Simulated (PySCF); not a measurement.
## A study: C4H6NO, charge −1, SMILES `[OH-].c1cc[nH]c1`

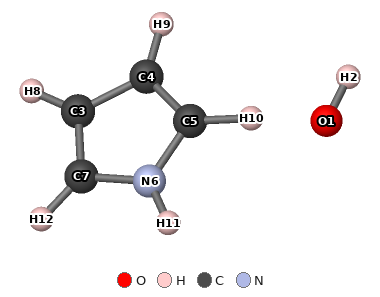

The molecule, with its atoms numbered as below. The pair's geometry is semi-empirical, so its contact may be too short or too long.

Geometry (Å), atoms numbered from 1:

```
O1       3.0618   -0.0966    0.0034
H2       3.3872    0.8102   -0.0642
C3      -1.8341    0.5910   -0.0031
C4      -0.5472    1.1739    0.0042
C5       0.3870    0.1652    0.0075
N6      -0.3126   -0.9989    0.0015
C7      -1.6563   -0.7662   -0.0045
H8      -2.7802    1.1083   -0.0078
H9      -0.3439    2.2309    0.0079
H10      1.5794    0.1040    0.0085
H11      0.1288   -1.9025    0.0030
H12     -2.3740   -1.5695   -0.0096
```

Part 1: Bonding charge

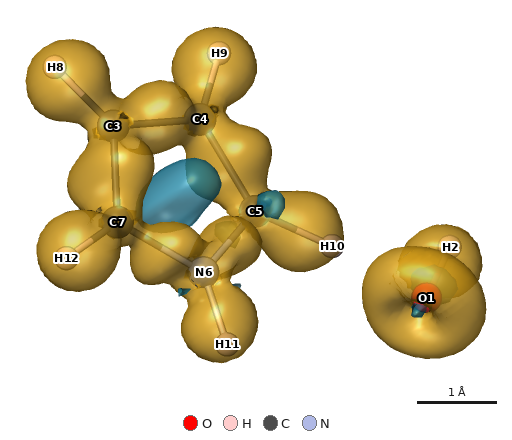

Deformation density (molecule less spherical, spin-averaged free atoms at the same positions), surfaces at ±0.11 e/Å³; yellow: gain, teal: loss.

PySCF calculation, PBE/aug-cc-pVDZ, gas phase; geometry: GFN2-xTB. The highest occupied Kohn–Sham orbital has positive energy, a self-interaction fault of such functionals for anions. This is a single-reference result, which may miss multireference character in this system.

Question: How much density has each bond gained at its critical point, relative to the free atoms?

Answer: The five largest and four smallest: N6–H11: +0.84 e/Å³ at the bond critical point (bond length 1.01 Å). O1–H2: +0.78 e/Å³ at the bond critical point (bond length 0.97 Å). C7–H12: +0.65 e/Å³ at the bond critical point (bond length 1.08 Å). C4–H9: +0.64 e/Å³ at the bond critical point (bond length 1.08 Å). C3–H8: +0.63 e/Å³ at the bond critical point (bond length 1.08 Å). C3–C4: +0.50 e/Å³ at the bond critical point (bond length 1.41 Å). N6–C7: +0.29 e/Å³ at the bond critical point (bond length 1.36 Å). C5–N6: +0.22 e/Å³ at the bond critical point (bond length 1.36 Å). O1–H10: +0.03 e/Å³ at the bond critical point (bond length 1.50 Å); up to 0.6 Å beside the axis the gain reaches +0.29 e/Å³. In all, 2.9 electrons gather in the regions of gain relative to the promolecule of neutral atoms (this includes the anion's extra charge). A small or negative value marks a very polar bond, one between electron-rich atoms, whose free-atom densities already overlap strongly, a long bond to a heavier atom, or a closed-shell contact such as a hydrogen bond.

Question: Where do the Hirshfeld charges lie?

Answer: The highest Hirshfeld charge is on H11 (+0.13 e), the lowest on O1 (−0.60 e).

Part 2: Bond critical points

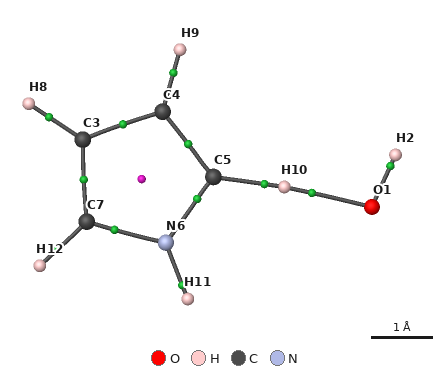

Molecular graph of the electron density (QTAIM): bond paths, bond critical points (green), ring points (magenta, if any); weak paths are dashed.

Question: How many critical points of each kind are there, and does the count close?

Answer: 12 nuclei, 12 bond, 1 ring and 0 cage critical points: 12 − 12 + 1 − 0 = 1, as the Poincaré–Hopf relation requires.

Question: Give the properties at the bond critical points.

Answer:
```
  bond  length (Å)  ρ (a.u.)  ∇²ρ (a.u.)     ε  H (a.u.)
 O1–H2       0.966     0.354       −1.72  0.00    −0.521
N6–H11       1.006     0.343       −1.58  0.04    −0.443
 C3–C7       1.369     0.314       −0.74  0.30    −0.304
 C4–C5       1.375     0.313       −0.73  0.24    −0.299
 N6–C7       1.364     0.308       −0.80  0.19    −0.481
 C5–N6       1.358     0.303       −0.54  0.04    −0.492
 C3–C4       1.413     0.288       −0.63  0.19    −0.256
C7–H12       1.077     0.277       −1.00  0.06    −0.296
 C4–H9       1.076     0.277       −0.99  0.03    −0.296
 C3–H8       1.078     0.275       −0.98  0.03    −0.292
C5–H10       1.194     0.219       −0.79  0.02    −0.230
O1–H10       1.496     0.084       +0.15  0.04    −0.025
```

Question: What kind of interaction is C3–C7?

Answer: Shared-shell (covalent): ρ = 0.314, ∇²ρ = −0.74, H = −0.304 a.u. Its ellipticity of 0.30 shows that the density isn't cylindrical about the bond.

Part 3: Electrostatic potential

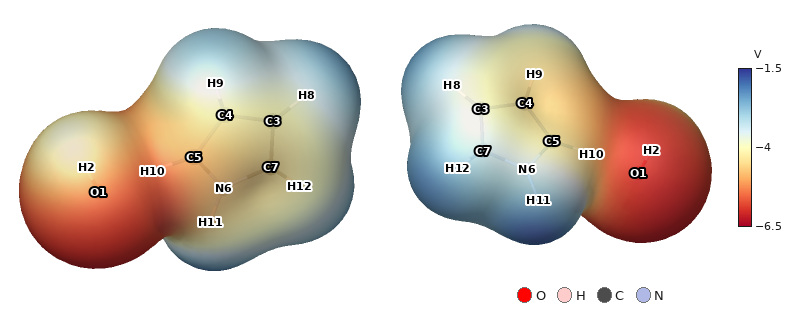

Electrostatic potential on the surface of electron density 0.001 a.u. (back view left, front view right).

Question: Where are the extremes of the potential on the surface?

Answer: Highest: −1.77 V, 1.2 Å from H11. Further maxima include −2.19 V, 1.4 Å from H12; −2.43 V, 1.4 Å from H8. Lowest: −6.18 V, 1.9 Å from O1. The surface is sampled at points, so like sites can differ by a few per cent and only the strongest of them is named.

Question: What volume does the surface enclose?

Answer: About 134 Å³.

The PySCF run shown took 38 s on 1 thread of Arm Neoverse V2, with other jobs on the host.
